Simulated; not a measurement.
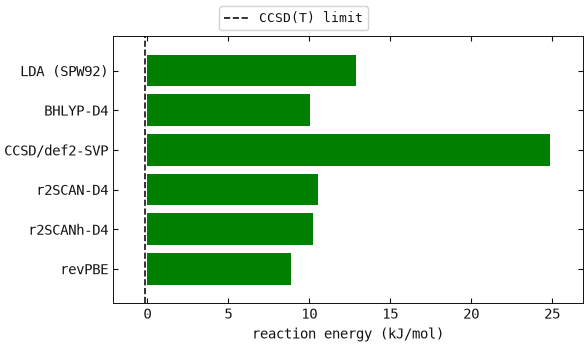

Electronic reaction energy of C₃H₇ClO (CCC(O)Cl) + HCl (Cl) → C₃H₆Cl₂ (CCC(Cl)Cl) + H₂O (O) (SMILES in brackets) at several levels (functionals in def2-TZVPP unless a basis is named), isolated molecules at PBE0-D4 triple-zeta geometries, minima by their frequencies, no zero-point or thermal terms. The line is frozen-core CCSD(T) at the basis limit (MP2 extrapolated from triple and quadruple zeta, plus CCSD(T) less MP2 in a smaller set). No dispersion term is added to revPBE. The distance of CCSD/def2-SVP to the limit includes basis error. The limit lies 6.8 kJ/mol from CCSD(T)/def2-TZVPP, so the line itself is uncertain by a part of that.

### What do zero-point energy and temperature add?

Zero-point change 2.1 kJ/mol; at 298.15 K and 1 bar the CCSD(T) limit plus thermal terms gives an enthalpy of reaction of 3.0 and a free energy of 0.9 kJ/mol (harmonic PBE0-D4 modes, ideal gas).

### Give the values.

```
        level  kJ/mol  less CCSD(T) limit
  LDA (SPW92)    12.9                13.0
     BHLYP-D4    10.0                10.2
CCSD/def2-SVP    24.9                25.0
    r2SCAN-D4    10.6                10.7
   r2SCANh-D4    10.2                10.3
       revPBE     8.9                 9.0
CCSD(T) limit    −0.1                 0.0
```

Caveats: one conformer of each flexible molecule.
